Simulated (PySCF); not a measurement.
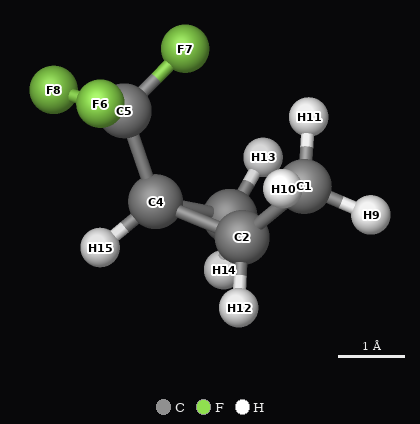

Figure 1. The structure (ball-and-stick view, seen at a tilt; atoms are numbered from 1 in the order of the input). Bond lengths as drawn: C–C 1.49 to 1.51 Å, C–F 1.34 Å and C–H 1.09 to 1.10 Å.

Spin–spin coupling calculation of C$_{5}$H$_{7}$F$_{3}$

The run: spin–spin coupling calculation of C$_{5}$H$_{7}$F$_{3}$. Method and program: B3LYP/pcSseg-1 H:pcJ-1 F:pcJ-1 indirect spin-spin coupling, non-relativistic, gas phase (PySCF 2.14.0).

The geometry comes from this level: PBE0-D3(BJ)/def2-SVP.

Input:
```
{"job": {"xc": "B3LYP", "basis": {"default": "pcSseg-1", "H": "pcJ-1", "F": "pcJ-1"}, "nuclei": ["H", "F", "P", "Si", "B"], "kind": "j"}, "charge": 0, "multiplicity": 1}
C     -1.402462    -1.021909     0.174943
C     -0.917333     0.395781     0.020522
C     -0.107689     0.840297    -1.159668
C      0.519017     0.806477     0.203417
C      1.604891    -0.168726     0.527171
F      1.506723    -0.616038     1.785610
F      1.602858    -1.245065    -0.273328
F      2.809076     0.403665     0.409685
H     -2.373344    -1.147328    -0.328267
H     -1.536168    -1.278761     1.236868
H     -0.700742    -1.746014    -0.258720
H     -1.619552     1.143611     0.405219
H      0.210428     0.065718    -1.862953
H     -0.300125     1.816557    -1.610466
H      0.700008     1.759723     0.708055
```

The first line tells a small driver script what to run in PySCF; the rest is the geometry in Å.

Command:
```bash
OMP_NUM_THREADS=1 python <driver script> task.json out
```

The program's output:
```
coarse grid: 13032 points
cycle   1  E = -494.0312989424  dE =  1.171e+00  |g| = 9.409e-01  |ddm| = 3.077e+00
cycle   2  E = -493.8644020380  dE =  1.669e-01  |g| = 1.438e+00  |ddm| = 1.195e+00
cycle   3  E = -494.1821614549  dE = -3.178e-01  |g| = 7.968e-02  |ddm| = 7.265e-01
cycle   4  E = -494.1831045312  dE = -9.431e-04  |g| = 4.852e-02  |ddm| = 9.623e-02
cycle   5  E = -494.1836244091  dE = -5.199e-04  |g| = 5.006e-03  |ddm| = 4.025e-02
cycle   6  E = -494.1836284156  dE = -4.007e-06  |g| = 2.071e-03  |ddm| = 5.559e-03
final grid: 128456 points
cycle   7  E = -494.2531513312  dE = -1.436e-04  |g| = 7.967e-03  |ddm| = 2.559e-02
cycle   8  E = -494.2531393463  dE =  1.198e-05  |g| = 1.133e-02  |ddm| = 1.387e-02
cycle   9  E = -494.2531637694  dE = -2.442e-05  |g| = 5.492e-04  |ddm| = 8.241e-03
cycle  10  E = -494.2531637921  dE = -2.269e-08  |g| = 3.814e-04  |ddm| = 5.387e-04
cycle  11  E = -494.2531638211  dE = -2.895e-08  |g| = 4.956e-05  |ddm| = 2.826e-04
cycle  12  E = -494.2531638215  dE = -4.707e-10  |g| = 1.546e-05  |ddm| = 5.400e-05
```

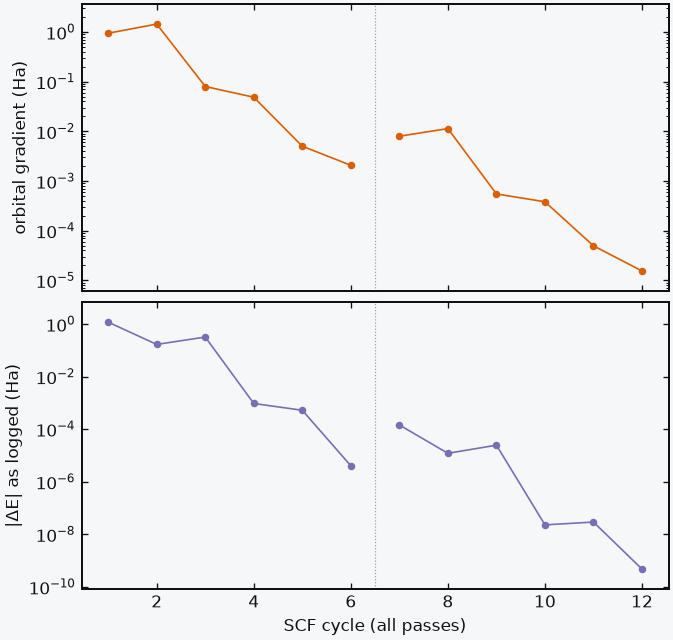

Figure 2. Convergence of the self-consistent field: orbital gradient and size of the energy change against the SCF cycle. The dotted line marks the change from a coarse to the final integration grid. The first 6 cycles use a coarse grid, the final grid takes over at cycle 7, and the field converges after 12 cycles in all.

```
converged SCF energy = -494.2531638215

Indirect spin-spin couplings (Hz)
  i      j    bonds     total        FC       PSO       DSO        SD
  5 F    6 F    2     63.190    44.622   -29.811    -0.197    48.576
  5 F    7 F    2     69.835    52.258   -32.464    -0.323    50.364
  5 F    8 H    5     -0.296    -0.248     0.931    -0.942    -0.038
  5 F    9 H    5      0.721     0.687    -0.943     0.926     0.050
  5 F   10 H    5      0.303    -0.032     0.081     0.416    -0.162
  5 F   11 H    4     -0.278     0.073     0.415    -0.641    -0.125
  5 F   12 H    4     -2.503    -1.754     0.720    -1.244    -0.224
  5 F   13 H    4      3.640     3.364     1.436    -1.477     0.317
  5 F   14 H    3     -1.710    -2.173     0.761    -0.137    -0.161
  6 F    7 F    2     72.797    44.122   -20.500    -0.242    49.416
  6 F    8 H    5      1.900     1.961     0.494    -0.627     0.072
  6 F    9 H    5     -0.456    -0.430     0.153    -0.064    -0.115
  6 F   10 H    5      6.918     7.435    -3.357     2.421     0.419
  6 F   11 H    4      4.767     5.038     1.290    -1.433    -0.128
  6 F   12 H    4      1.444     1.878    -2.050     1.787    -0.171
  6 F   13 H    4      0.813     1.003     0.986    -1.133    -0.043
  6 F   14 H    3     20.910    22.024     0.869    -2.010     0.027
  7 F    8 H    5      3.570     3.809     1.053    -1.296     0.004
  7 F    9 H    5      0.547     0.962     0.712    -1.128     0.001
  7 F   11 H    4      2.448     2.366     1.165    -1.290     0.208
  7 F   12 H    4      0.901     0.685     0.689    -0.329    -0.144
  7 F   13 H    4      0.234     0.597     0.448    -0.660    -0.150
  7 F   14 H    3      4.674     4.903    -0.139     0.493    -0.583
  8 H    9 H    2    -14.420   -14.322     2.285    -2.383         -
  8 H   10 H    2    -14.854   -14.770     2.068    -2.152         -
  8 H   11 H    3      4.149     4.255     0.269    -0.375         -
  8 H   12 H    4     -0.351    -0.259     0.085    -0.176         -
  8 H   13 H    4     -0.395    -0.210     0.767    -0.951         -
  9 H   10 H    2    -14.828   -14.773     1.926    -1.982         -
  9 H   11 H    3      2.829     2.954     0.316    -0.441         -
  9 H   12 H    4     -0.940    -0.712     1.161    -1.389         -
  9 H   13 H    4      0.783     1.029     1.484    -1.730         -
  9 H   14 H    4     -0.277    -0.105     0.694    -0.867         -
 10 H   11 H    3     14.969    15.340     2.212    -2.583         -
 10 H   12 H    4     -0.180    -0.418    -1.493     1.731         -
 10 H   13 H    4     -0.543    -0.320     1.235    -1.457         -
 10 H   14 H    4     -0.634    -0.383     1.395    -1.646         -
 11 H   12 H    3      7.245     7.579     2.230    -2.563         -
 11 H   13 H    3      9.788     9.809     0.058    -0.079         -
 11 H   14 H    3     10.321    10.231    -0.393     0.483         -
 12 H   13 H    2     -5.970    -5.871     2.476    -2.575         -
 12 H   14 H    3      5.898     6.184     2.128    -2.414         -
 13 H   14 H    3      9.895     9.873    -0.023     0.046         -
```

Key numbers:

```json
{"quantity": "outcome", "value": "converged"}
{"quantity": "total energy", "value": "−494.253164 hartree"}
{"quantity": "HOMO", "value": "−8.36 eV"}
{"quantity": "LUMO", "value": "0.80 eV"}
{"quantity": "dipole moment", "value": "2.45 D"}
{"quantity": "hardware", "value": "1 CPU thread, shared host"}
{"quantity": "wall time", "value": "2 min"}
{"quantity": "peak memory", "value": "1.1 GiB"}
```

Hardware used: one thread of Intel Xeon at 2.5 GHz. The machine was shared with other jobs.
